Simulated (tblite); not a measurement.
# Run report: C8H9BGeO2S, geometry relaxation

System: C8H9BGeO2S, SMILES OB(O)c1cc2c[c]([GeH3])ccc2s1.
Method: GFN2-xTB geometry optimisation, gas phase (tblite 0.8.0).

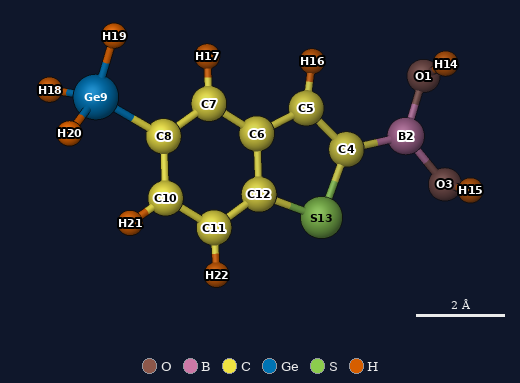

*The structure as given in the input (ball-and-stick view, seen at a tilt; atoms are numbered from 1 in the order of the input). Sticks mark near contacts.*

Input:
```
{"job": {"xc": "GFN2-xTB", "basis": "xTB", "kind": "relax"}, "charge": 0, "multiplicity": 1}
O      4.250600     1.812000    -0.093600
B      3.874600     0.404500    -0.063900
O      4.937500    -0.620800    -0.053700
C      2.373800    -0.017800    -0.037400
C      1.282200     0.842300    -0.022400
C      0.056000     0.163400    -0.004300
C     -1.207200     0.751900    -0.000800
C     -2.333200    -0.082100     0.043200
Ge    -4.093500     0.682400     0.007800
C     -2.192500    -1.490200     0.054300
C     -0.911500    -2.066800     0.043500
C      0.190900    -1.219100     0.022100
S      1.817500    -1.622800     0.016200
H      4.324900     2.078900     0.855900
H      5.123800    -0.766600     0.902400
H      1.367800     1.924400    -0.037400
H     -1.315900     1.829400    -0.016400
H     -4.558000     0.847800    -1.464200
H     -4.068500     2.074000     0.707500
H     -5.081100    -0.244100     0.760900
H     -3.063600    -2.123900     0.067600
H     -0.784900    -3.137400     0.058700
```

The first line tells a small driver script what to run in tblite; the rest is the geometry in Å.

Run on 1 CPU thread, shared host.

Run as:
```bash
OMP_NUM_THREADS=1 python <driver script> task.json out
```

What the program printed:
```
step      E/eV     max force
  0    -986.85604    2.764
  1    -987.25972    1.745
  2    -987.39420    0.559
  3    -987.42830    0.684
  4    -987.46803    0.439
  5    -987.49305    0.417
  6    -987.52104    0.428
  7    -987.56052    0.556
  8    -987.61136    0.711
  9    -987.67550    0.885
 10    -987.77749    0.806
 11    -987.89906    0.694
 12    -987.99043    0.801
 13    -987.78724    4.266
 14    -988.05879    0.788
 15    -988.08545    0.523
 16    -988.14621    0.539
 17    -988.22705    0.669
 18    -988.27891    0.585
 19    -988.31624    0.467
 20    -988.33393    0.439
 21    -988.35401    0.303
 22    -988.37385    0.262
 23    -988.38527    0.245
 24    -988.39137    0.222
 25    -988.39865    0.193
 26    -988.40238    0.136
 27    -988.40495    0.115
 28    -988.40713    0.123
 29    -988.40975    0.113
 30    -988.41225    0.110
 31    -988.41416    0.116
 32    -988.41578    0.126
 33    -988.41765    0.117
 34    -988.41961    0.109
 35    -988.42119    0.107
 36    -988.42243    0.092
 37    -988.42377    0.072
 38    -988.42543    0.077
 39    -988.42713    0.085
 40    -988.42844    0.079
 41    -988.42951    0.073
 42    -988.43081    0.077
 43    -988.43241    0.091
 44    -988.43391    0.085
 45    -988.43502    0.066
 46    -988.43587    0.069
 47    -988.43677    0.064
 48    -988.43774    0.076
 49    -988.43860    0.066
 50    -988.43926    0.071
 51    -988.43976    0.058
 52    -988.44017    0.049
 53    -988.44046    0.033
 54    -988.44046    0.033
 55    -988.44057    0.028
 56    -988.44081    0.027
 57    -988.44091    0.031
 58    -988.44122    0.035
 59    -988.44143    0.041
 60    -988.44165    0.042
 61    -988.44183    0.037
 62    -988.44202    0.034
 63    -988.44224    0.038
 64    -988.44248    0.037
 65    -988.44271    0.030
 66    -988.44289    0.027
 67    -988.44302    0.026
 68    -988.44317    0.026
 69    -988.44335    0.031
 70    -988.44354    0.032
 71    -988.44371    0.033
 72    -988.44386    0.036
 73    -988.44404    0.036
 74    -988.44426    0.043
 75    -988.44450    0.046
 76    -988.44472    0.048
 77    -988.44494    0.043
 78    -988.44518    0.035
 79    -988.44544    0.039
 80    -988.44571    0.045
 81    -988.44594    0.048
 82    -988.44617    0.038
 83    -988.44641    0.041
 84    -988.44665    0.036
 85    -988.44685    0.030
 86    -988.44703    0.030
 87    -988.44720    0.043
 88    -988.44737    0.041
 89    -988.44753    0.028
 90    -988.44765    0.026
 91    -988.44776    0.023
 92    -988.44786    0.023
 93    -988.44794    0.016
 94    -988.44799    0.014
 95    -988.44801    0.014
 96    -988.44804    0.012
 97    -988.44807    0.013
 98    -988.44810    0.012
 99    -988.44813    0.012
100    -988.44815    0.011
101    -988.44818    0.011
102    -988.44820    0.011
103    -988.44821    0.007
104    -988.44822    0.008
105    -988.44824    0.008
106    -988.44825    0.008
107    -988.44826    0.007
108    -988.44827    0.006
109    -988.44828    0.006
110    -988.44829    0.008
111    -988.44830    0.009
112    -988.44831    0.009
113    -988.44832    0.008
114    -988.44833    0.007
115    -988.44834    0.011
116    -988.44835    0.012
117    -988.44836    0.007
118    -988.44838    0.010
119    -988.44839    0.011
120    -988.44840    0.011
121    -988.44842    0.009
122    -988.44842    0.006
123    -988.44843    0.005
124    -988.44844    0.006
125    -988.44844    0.007
126    -988.44845    0.004
127    -988.44845    0.004
```

Trajectory as extended XYZ (Å, eV, eV/Å), 10 of the 12 frames kept, from step=0 to step=127:
```
22
Properties=species:S:1:pos:R:3:forces:R:3 step=0 energy=-986.85604
O     4.2506    1.8120   -0.0936   -0.6010  -1.8300   1.6870
B     3.8746    0.4045   -0.0639    1.6240   0.1040  -0.2610
O     4.9375   -0.6208   -0.0537   -1.6290   1.5570   1.4850
C     2.3738   -0.0178   -0.0374   -0.0720   1.8030  -0.0540
C     1.2822    0.8423   -0.0224    1.0830   0.1310  -0.1120
C     0.0560    0.1634   -0.0043   -0.6840   1.3670   0.0290
C    -1.2072    0.7519   -0.0008   -1.0520  -0.8770   0.1190
C    -2.3332   -0.0821    0.0432    0.8680  -0.0850  -0.0900
Ge   -4.0935    0.6824    0.0078   -0.9140   0.4900   0.0590
C    -2.1925   -1.4902    0.0543    1.5780   0.2620  -0.0270
C    -0.9115   -2.0668    0.0435   -1.1860   0.4340   0.0470
C     0.1909   -1.2191    0.0221   -1.1080  -0.3690  -0.0030
S     1.8175   -1.6228    0.0162    1.6600  -2.2100  -0.0270
H     4.3249    2.0789    0.8559    0.0550  -0.0380  -1.4550
H     5.1238   -0.7666    0.9024    0.0890  -0.0560  -1.3080
H     1.3678    1.9244   -0.0374    0.0470  -0.3690  -0.0260
H    -1.3159    1.8294   -0.0164   -0.0250  -0.1270   0.0040
H    -4.5580    0.8478   -1.4642    0.0730  -0.0150   0.6980
H    -4.0685    2.0740    0.7075   -0.0980  -0.6350  -0.4030
H    -5.0811   -0.2441    0.7609    0.3440   0.4310  -0.3800
H    -3.0636   -2.1239    0.0676   -0.0710   0.0310   0.0260
H    -0.7849   -3.1374    0.0587    0.0190  -0.0010  -0.0090
22
Properties=species:S:1:pos:R:3:forces:R:3 step=11 energy=-987.89906
O     4.0060    1.7581    0.1429    0.2420  -0.2870   0.4660
B     3.8706    0.4036    0.0800   -0.6210  -0.1390  -0.2770
O     4.6658   -0.6843    0.2074    0.1000   0.2710   0.4800
C     2.3677    0.0054   -0.1886    0.0170  -0.4770   0.2570
C     1.2985    0.8390   -0.0974    0.3830  -0.0610  -0.0180
C     0.0470    0.1840    0.0033    0.2170   0.0650  -0.1450
C    -1.2251    0.7374    0.0264   -0.1000  -0.1260  -0.0220
C    -2.3096   -0.1061    0.0429   -0.5760   0.2840   0.0430
Ge   -4.0967    0.6648    0.0095   -0.5900   0.2590  -0.0380
C    -2.1461   -1.4868    0.0610   -0.1040   0.0410   0.0530
C    -0.9019   -2.0578    0.0590    0.0850  -0.0170  -0.0090
C     0.1966   -1.2179    0.0253    0.2260  -0.0520  -0.1650
S     1.8661   -1.6946   -0.0881    0.0590   0.5900  -0.0840
H     4.5938    2.2641    0.7065    0.3410  -0.3750  -0.2660
H     5.4566   -0.8160    0.7354    0.0230   0.5130  -0.3080
H     1.4594    1.9002   -0.0912   -0.2080   0.1010  -0.0470
H    -1.3860    1.8021    0.0036    0.1440   0.1630   0.0100
H    -4.6709    0.8966   -1.3708    0.1800  -0.1120   0.0860
H    -4.1466    2.0395    0.6352    0.1060  -0.1900   0.0040
H    -5.1399   -0.1803    0.7038    0.2180   0.0470  -0.0360
H    -3.0190   -2.1083    0.0781   -0.2930  -0.2160   0.0000
H    -0.7966   -3.1234    0.0620    0.1520  -0.2800   0.0160
22
Properties=species:S:1:pos:R:3:forces:R:3 step=23 energy=-988.38527
O     4.0664    1.6965    0.3009    0.0840  -0.0340   0.1040
B     3.8006    0.3706    0.2016    0.0580   0.0390  -0.2350
O     4.6950   -0.6310    0.3589    0.0550   0.0670   0.0850
C     2.3286   -0.0117   -0.0809   -0.1110   0.0470   0.0190
C     1.2667    0.8361   -0.1100   -0.0970   0.0160   0.0790
C     0.0083    0.1822   -0.0882    0.0020  -0.0520   0.0000
C    -1.2702    0.7263   -0.0150    0.0260   0.0480  -0.0600
C    -2.3756   -0.0984    0.0396    0.0820   0.0420  -0.0330
Ge   -4.1516    0.6843    0.0163   -0.0020  -0.0180   0.0150
C    -2.1969   -1.4877    0.0560   -0.0570  -0.0190  -0.0060
C    -0.9457   -2.0570    0.0144    0.0240  -0.0180  -0.0260
C     0.1524   -1.2165   -0.0748    0.0450  -0.1000   0.0100
S     1.8213   -1.6802   -0.1156    0.0860  -0.1400   0.1070
H     4.9515    1.9446    0.5645    0.1020   0.0380  -0.0340
H     5.5878   -0.3889    0.5999    0.1030  -0.0090  -0.0150
H     1.3697    1.9041   -0.1169    0.0810   0.0670   0.0460
H    -1.3639    1.8029    0.0097   -0.1520   0.0410  -0.0380
H    -4.6301    0.8564   -1.3885   -0.0540   0.0280  -0.0050
H    -4.1349    2.0258    0.6668   -0.0310   0.0510  -0.0050
H    -5.1262   -0.1899    0.7249   -0.0910  -0.0380   0.0280
H    -3.0669   -2.1255    0.1149   -0.0740  -0.0130   0.0200
H    -0.7967   -3.1237    0.0675   -0.0800  -0.0420  -0.0560
22
Properties=species:S:1:pos:R:3:forces:R:3 step=46 energy=-988.43587
O     4.1332    1.6945    0.2955   -0.0070   0.0070  -0.0080
B     3.8303    0.3735    0.2423    0.0110   0.0230  -0.0300
O     4.7427   -0.6214    0.3487   -0.0310  -0.0010  -0.0110
C     2.3302   -0.0041    0.0759   -0.0220   0.0110   0.0290
C     1.2646    0.8389    0.0060   -0.0230   0.0000  -0.0090
C     0.0056    0.1796   -0.0385   -0.0100   0.0260  -0.0180
C    -1.2784    0.7286   -0.0666    0.0000  -0.0130   0.0030
C    -2.3859   -0.0959   -0.0269    0.0040   0.0200   0.0070
Ge   -4.1829    0.6741    0.0036   -0.0040  -0.0010  -0.0120
C    -2.2073   -1.4859    0.0043   -0.0160   0.0110  -0.0110
C    -0.9543   -2.0587   -0.0092   -0.0070   0.0130   0.0290
C     0.1541   -1.2225   -0.0122   -0.0330   0.0330   0.0030
S     1.8294   -1.6801    0.0595   -0.0510   0.0000   0.0000
H     5.0553    1.9193    0.4168    0.0580   0.0380   0.0020
H     5.6574   -0.3671    0.4677    0.0400  -0.0130   0.0010
H     1.3725    1.9097   -0.0007    0.0280  -0.0380   0.0150
H    -1.3992    1.8046   -0.1084    0.0120  -0.0450   0.0440
H    -4.7465    0.8709   -1.3724    0.0240  -0.0030   0.0310
H    -4.1775    2.0156    0.6709    0.0180  -0.0350  -0.0350
H    -5.1451   -0.2062    0.7399    0.0440  -0.0060  -0.0180
H    -3.0839   -2.1181    0.0481   -0.0090  -0.0240  -0.0320
H    -0.8246   -3.1300    0.0017   -0.0250  -0.0040   0.0190
22
Properties=species:S:1:pos:R:3:forces:R:3 step=57 energy=-988.44091
O     4.1414    1.6974    0.2831    0.0040   0.0260  -0.0040
B     3.8305    0.3776    0.2484    0.0140   0.0030  -0.0080
O     4.7375   -0.6227    0.3387    0.0190  -0.0240  -0.0050
C     2.3261   -0.0014    0.1123   -0.0090   0.0020  -0.0040
C     1.2622    0.8418    0.0308   -0.0040   0.0010   0.0080
C     0.0028    0.1850   -0.0268    0.0000   0.0060   0.0130
C    -1.2804    0.7313   -0.0650   -0.0060   0.0060   0.0180
C    -2.3874   -0.0931   -0.0447   -0.0030  -0.0010   0.0040
Ge   -4.1810    0.6692   -0.0070   -0.0200   0.0130  -0.0150
C    -2.2130   -1.4831   -0.0172    0.0050  -0.0030   0.0010
C    -0.9604   -2.0544   -0.0027    0.0130  -0.0010   0.0040
C     0.1468   -1.2169    0.0050    0.0140   0.0060   0.0120
S     1.8200   -1.6760    0.0983    0.0060  -0.0240  -0.0040
H     5.0665    1.9267    0.3792    0.0040  -0.0060  -0.0040
H     5.6601   -0.3834    0.4299   -0.0010   0.0020   0.0000
H     1.3801    1.9104    0.0301   -0.0090   0.0080  -0.0090
H    -1.4016    1.8063   -0.0928   -0.0010   0.0040   0.0220
H    -4.7551    0.8674   -1.3757   -0.0010  -0.0060   0.0040
H    -4.1667    2.0077    0.6603   -0.0050  -0.0070  -0.0120
H    -5.1177   -0.2271    0.7384   -0.0010   0.0050  -0.0110
H    -3.0890   -2.1175    0.0040   -0.0130  -0.0030  -0.0130
H    -0.8322   -3.1257    0.0196   -0.0060  -0.0060   0.0040
22
Properties=species:S:1:pos:R:3:forces:R:3 step=69 energy=-988.44335
O     4.1531    1.6984    0.2699   -0.0040  -0.0280  -0.0040
B     3.8370    0.3786    0.2324   -0.0110  -0.0040  -0.0060
O     4.7435   -0.6243    0.3223   -0.0190   0.0240   0.0010
C     2.3283    0.0019    0.1036    0.0170  -0.0130   0.0190
C     1.2615    0.8436    0.0396    0.0220  -0.0080   0.0190
C     0.0021    0.1851    0.0011   -0.0020   0.0110  -0.0010
C    -1.2810    0.7318   -0.0283   -0.0240   0.0020   0.0020
C    -2.3888   -0.0921   -0.0332   -0.0200  -0.0070   0.0030
Ge   -4.1863    0.6680   -0.0231   -0.0010  -0.0060   0.0110
C    -2.2140   -1.4826   -0.0199    0.0010  -0.0050   0.0010
C    -0.9613   -2.0536    0.0094    0.0100   0.0000  -0.0130
C     0.1467   -1.2167    0.0265    0.0060   0.0050  -0.0060
S     1.8209   -1.6747    0.1000    0.0260   0.0080   0.0010
H     5.0800    1.9206    0.3674   -0.0070  -0.0020  -0.0080
H     5.6646   -0.3829    0.4244   -0.0060  -0.0060  -0.0120
H     1.3762    1.9127    0.0296   -0.0030   0.0010   0.0080
H    -1.4009    1.8068   -0.0354   -0.0070   0.0180   0.0000
H    -4.7564    0.8557   -1.3946    0.0190  -0.0100  -0.0090
H    -4.1803    2.0106    0.6344   -0.0040   0.0030  -0.0050
H    -5.1311   -0.2235    0.7191    0.0080   0.0070  -0.0070
H    -3.0898   -2.1187   -0.0246    0.0020   0.0130   0.0030
H    -0.8345   -3.1252    0.0255   -0.0010  -0.0030   0.0030
22
Properties=species:S:1:pos:R:3:forces:R:3 step=80 energy=-988.44571
O     4.1564    1.6947    0.2406    0.0070  -0.0230   0.0130
B     3.8354    0.3762    0.2236   -0.0060  -0.0030  -0.0040
O     4.7372   -0.6310    0.3038   -0.0050   0.0170   0.0040
C     2.3257    0.0041    0.1236    0.0060   0.0030  -0.0010
C     1.2613    0.8499    0.0775   -0.0040  -0.0110  -0.0090
C     0.0007    0.1930    0.0365   -0.0040   0.0110   0.0030
C    -1.2839    0.7378    0.0154   -0.0060   0.0020   0.0080
C    -2.3886   -0.0892   -0.0128   -0.0050  -0.0060   0.0100
Ge   -4.1860    0.6632   -0.0390   -0.0140   0.0030  -0.0060
C    -2.2118   -1.4791   -0.0205   -0.0030  -0.0120   0.0020
C    -0.9592   -2.0487    0.0127    0.0100   0.0010  -0.0090
C     0.1461   -1.2094    0.0414    0.0070   0.0150   0.0130
S     1.8186   -1.6718    0.1057    0.0270   0.0320   0.0040
H     5.0853    1.9120    0.3267    0.0090   0.0130  -0.0150
H     5.6615   -0.3945    0.3817    0.0140  -0.0050  -0.0080
H     1.3790    1.9196    0.0688   -0.0070  -0.0350   0.0270
H    -1.4114    1.8124    0.0336    0.0180   0.0020  -0.0160
H    -4.7089    0.8142   -1.4321   -0.0160   0.0040  -0.0180
H    -4.2065    2.0185    0.5895    0.0050   0.0100  -0.0020
H    -5.1472   -0.2171    0.6924   -0.0020  -0.0080   0.0020
H    -3.0860   -2.1155   -0.0461   -0.0220  -0.0030   0.0140
H    -0.8282   -3.1198    0.0233   -0.0100  -0.0070  -0.0140
22
Properties=species:S:1:pos:R:3:forces:R:3 step=103 energy=-988.44821
O     4.1688    1.6929    0.2190   -0.0010   0.0000   0.0020
B     3.8389    0.3769    0.2201    0.0020   0.0020   0.0020
O     4.7382   -0.6342    0.2766   -0.0020   0.0020   0.0000
C     2.3255    0.0099    0.1563    0.0040  -0.0010   0.0040
C     1.2581    0.8529    0.1374    0.0030  -0.0020  -0.0050
C    -0.0015    0.1955    0.0842   -0.0010  -0.0020  -0.0010
C    -1.2865    0.7397    0.0547   -0.0010   0.0020   0.0000
C    -2.3909   -0.0872    0.0052   -0.0020   0.0020   0.0020
Ge   -4.1910    0.6606   -0.0688    0.0030  -0.0050   0.0020
C    -2.2122   -1.4772   -0.0124   -0.0040   0.0030  -0.0030
C    -0.9585   -2.0457    0.0143   -0.0050  -0.0010   0.0020
C     0.1464   -1.2062    0.0620   -0.0020  -0.0040   0.0030
S     1.8209   -1.6655    0.1095    0.0060  -0.0010  -0.0010
H     5.1015    1.9070    0.2609   -0.0010   0.0030   0.0000
H     5.6664   -0.4038    0.3209    0.0000  -0.0010  -0.0050
H     1.3722    1.9219    0.1601    0.0010   0.0000   0.0020
H    -1.4096    1.8146    0.0740   -0.0060   0.0040  -0.0010
H    -4.6900    0.7769   -1.4755   -0.0010   0.0010   0.0010
H    -4.2287    2.0305    0.5283    0.0040  -0.0030  -0.0030
H    -5.1629   -0.2097    0.6622    0.0030   0.0030   0.0010
H    -3.0872   -2.1133   -0.0438    0.0010   0.0000  -0.0050
H    -0.8285   -3.1170    0.0009   -0.0010  -0.0010   0.0020
22
Properties=species:S:1:pos:R:3:forces:R:3 step=115 energy=-988.44834
O     4.1676    1.6937    0.2211    0.0000   0.0010   0.0010
B     3.8392    0.3773    0.2219   -0.0030  -0.0010   0.0000
O     4.7393   -0.6332    0.2726    0.0020  -0.0010  -0.0030
C     2.3257    0.0090    0.1618   -0.0040   0.0000   0.0020
C     1.2583    0.8521    0.1427   -0.0030  -0.0020  -0.0020
C    -0.0019    0.1950    0.0876    0.0040  -0.0010  -0.0010
C    -1.2870    0.7394    0.0553    0.0070   0.0010   0.0020
C    -2.3910   -0.0876    0.0017    0.0050   0.0040   0.0020
Ge   -4.1902    0.6601   -0.0711   -0.0060   0.0080  -0.0050
C    -2.2127   -1.4775   -0.0159    0.0010   0.0010  -0.0020
C    -0.9594   -2.0465    0.0163    0.0030   0.0020  -0.0020
C     0.1457   -1.2070    0.0656    0.0040   0.0010   0.0030
S     1.8208   -1.6662    0.1130   -0.0020   0.0000   0.0050
H     5.1003    1.9093    0.2582   -0.0020   0.0010   0.0010
H     5.6679   -0.4030    0.3093   -0.0020   0.0010   0.0000
H     1.3734    1.9211    0.1674   -0.0040  -0.0060  -0.0010
H    -1.4112    1.8144    0.0751    0.0000  -0.0020   0.0000
H    -4.6946    0.7742   -1.4764    0.0010  -0.0030   0.0040
H    -4.2218    2.0321    0.5215    0.0000  -0.0030  -0.0010
H    -5.1603   -0.2066    0.6660    0.0000   0.0030   0.0020
H    -3.0879   -2.1128   -0.0530   -0.0020  -0.0050   0.0010
H    -0.8304   -3.1180    0.0054    0.0030   0.0020  -0.0030
22
Properties=species:S:1:pos:R:3:forces:R:3 step=127 energy=-988.44845
O     4.1637    1.6943    0.2263    0.0010   0.0010   0.0020
B     3.8383    0.3772    0.2239    0.0010   0.0000   0.0000
O     4.7400   -0.6323    0.2633    0.0010   0.0010   0.0000
C     2.3252    0.0075    0.1701    0.0010   0.0000   0.0000
C     1.2579    0.8504    0.1478    0.0000  -0.0010   0.0010
C    -0.0016    0.1932    0.0917    0.0000   0.0000  -0.0030
C    -1.2860    0.7386    0.0564   -0.0010  -0.0030   0.0020
C    -2.3902   -0.0878   -0.0009   -0.0020  -0.0010   0.0010
Ge   -4.1890    0.6620   -0.0736    0.0000   0.0000   0.0010
C    -2.2122   -1.4780   -0.0203   -0.0010   0.0000  -0.0020
C    -0.9592   -2.0477    0.0160   -0.0010   0.0020  -0.0020
C     0.1460   -1.2087    0.0709   -0.0010   0.0000   0.0030
S     1.8207   -1.6679    0.1252   -0.0010   0.0000  -0.0040
H     5.0958    1.9128    0.2576    0.0010  -0.0010   0.0020
H     5.6686   -0.4014    0.2952    0.0000   0.0020  -0.0010
H     1.3718    1.9195    0.1701    0.0020   0.0000  -0.0010
H    -1.4097    1.8137    0.0769    0.0000  -0.0030  -0.0010
H    -4.6999    0.7674   -1.4769    0.0020  -0.0020   0.0010
H    -4.2157    2.0369    0.5120    0.0000   0.0010  -0.0030
H    -5.1576   -0.1979    0.6736    0.0000   0.0010   0.0010
H    -3.0873   -2.1134   -0.0620    0.0000   0.0000   0.0020
H    -0.8301   -3.1192    0.0030    0.0000   0.0040   0.0000
```

Summary:

```json
{"quantity": "outcome", "value": "converged"}
{"quantity": "total energy", "value": "−988.4485 eV"}
{"quantity": "wall time", "value": "1.9 s"}
{"quantity": "peak memory", "value": "0.2 GiB"}
```

Hardware: one thread of AMD EPYC 7B13. The machine was shared with other jobs.
